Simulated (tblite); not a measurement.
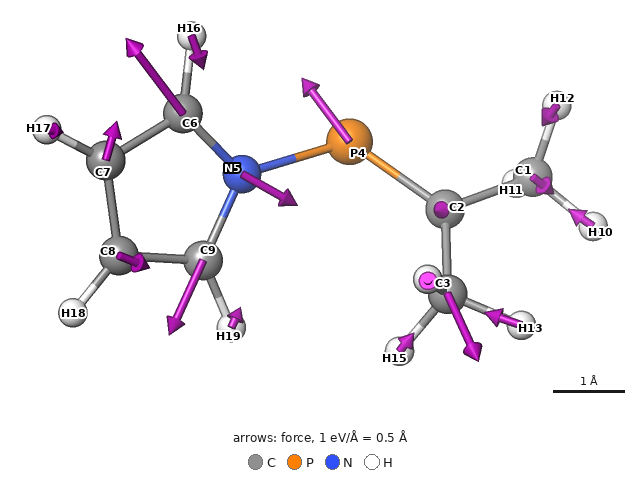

Starting geometry of C₇H₁₀NP with the computed forces as purple arrows. A ball-and-stick model, seen at a tilt.

Computed with GFN2-xTB geometry optimisation, gas phase (tblite 0.8.0). 

### Is this structure relaxed? If not, where do the atoms go?

It isn't relaxed: the largest force vector, on a C atom, is 2.98 eV/Å. The final displacements have little in common with the starting forces (cosine between the two patterns 0.16). Over 166 geometry steps the energy falls by 19.0 kcal/mol. The atom that moves furthest after the best rigid fit is an H atom (1.21 Å). By element the largest moves are H 1.21 Å, C 0.37 Å, P 0.28 Å, N 0.14 Å. Some distances before and after: N–P 1.793 → 1.729 Å, C–H 1.134 → 1.090 Å, C–C 1.456 → 1.492 Å, C–N 1.337 → 1.370 Å. Among the angles between lasting bonds that change: C–P–N 119.0° → 103.0°, C–C–H 121.5° → 130.5°, N–C–H 127.3° → 120.6°. Among other motions, torsion angles change about C–C by about 60°, C–C by about 45°.

Run time: the GFN2-xTB geometry optimisation behind this (19 atoms in its input) took 2.8 s of wall time on one thread of AMD EPYC 7571, with a peak memory of 0.18 GiB. The host was shared, so the time is rough.
